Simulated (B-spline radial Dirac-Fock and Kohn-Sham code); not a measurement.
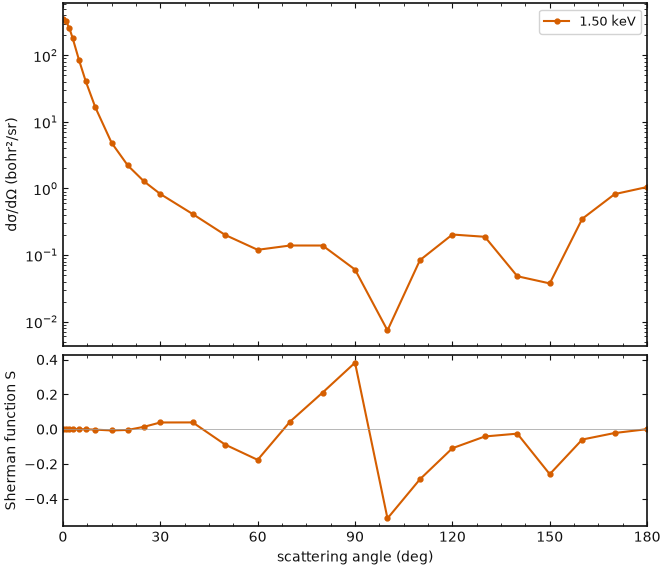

Differential cross section for elastic electron scattering and the Sherman function against angle at 1.50 keV, computed at the marked angles. Species: neutral berkelium. Computed with a B-spline radial atomic code: Dirac partial waves in the static Dirac–Fock field with Furness–McCarthy exchange, no polarisation or absorption.

> By what factor does the cross section at 1.50 keV drop from 0° to 180°?

From 352 to 1.1 bohr²/sr, a factor of 330.

> Where are the minima at 1.50 keV?

Near 60° (0.12 bohr²/sr), 100° (0.0074 bohr²/sr) and 150° (0.038 bohr²/sr), to the spacing of the grid.

> What does this calculation give for the integrated and first transport cross sections at 1.50 keV, and for the share scattered backwards?

10.8 and 2.00 bohr²; 7.7 % goes into the backward hemisphere.

> How polarised can the scattered electrons become at 1.50 keV?

The Sherman function reaches −0.51 near 100° on this grid. Near a deep minimum it can peak far higher between the marked angles.
